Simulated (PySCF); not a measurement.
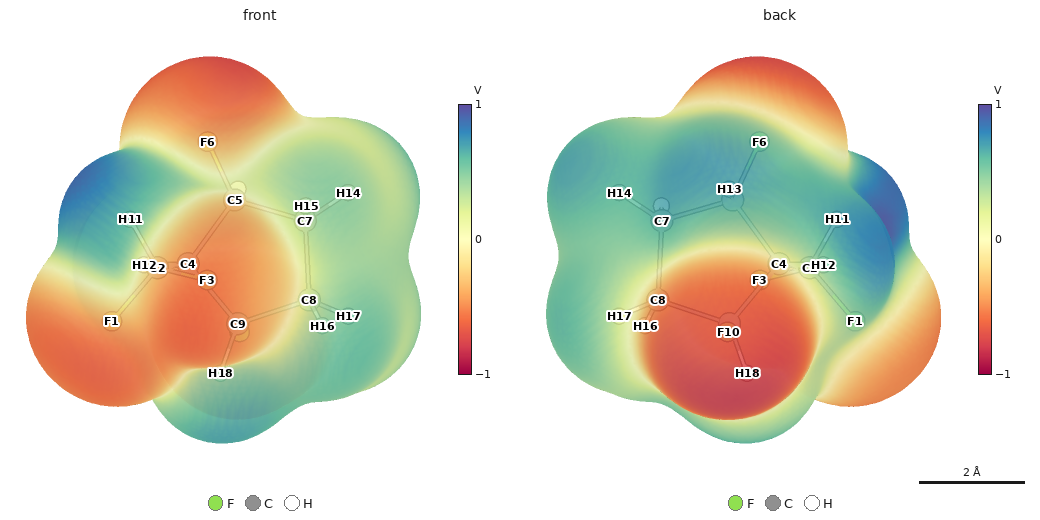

Figure 1: C6H8F4. The molecular electrostatic potential painted on the density surface at 0.001 e/bohr³, seen from the front and from behind; the colour scale runs from red (negative) to blue (positive).

Geometry: PBE0-D3(BJ)/def2-SVP.

Level of theory: PBE0/pcSseg-1, SCF density, gas phase, non-relativistic (PySCF 2.14.0).

```xyz
18

F     2.7963   -0.6077   -0.2577
C     1.6975   -0.5480    0.5290
F     1.6726    0.6924    1.0815
C     0.4628   -0.8029   -0.3076
C    -0.8172   -0.9015    0.5255
F    -0.6139   -1.5788    1.7054
C    -1.2554    0.5425    0.7533
C    -0.7270    1.3192   -0.4646
C     0.1442    0.3429   -1.2622
F    -0.5941   -0.1796   -2.3095
H     1.8031   -1.2809    1.3446
H     0.6614   -1.7233   -0.8759
H    -1.5732   -1.4584   -0.0511
H    -2.3429    0.6250    0.8859
H    -0.7821    0.8906    1.6827
H    -0.1374    2.1921   -0.1547
H    -1.5277    1.6768   -1.1273
H     1.0484    0.8018   -1.6904
```

### Which sites attract a positive test charge, and which a negative one?

A positive charge is drawn to the negative regions and a negative charge to the positive ones. The most negative region (about −0.8 V) lies over F10, the most positive (about +0.9 V) over C2, C4 and H11.

Timing: the PBE0/pcSseg-1 NMR shielding run behind this (18 atoms in its input) needed 61 s (wall time) on one thread of Arm Neoverse V1, with a peak memory of 0.87 GiB. The host was shared with other jobs.
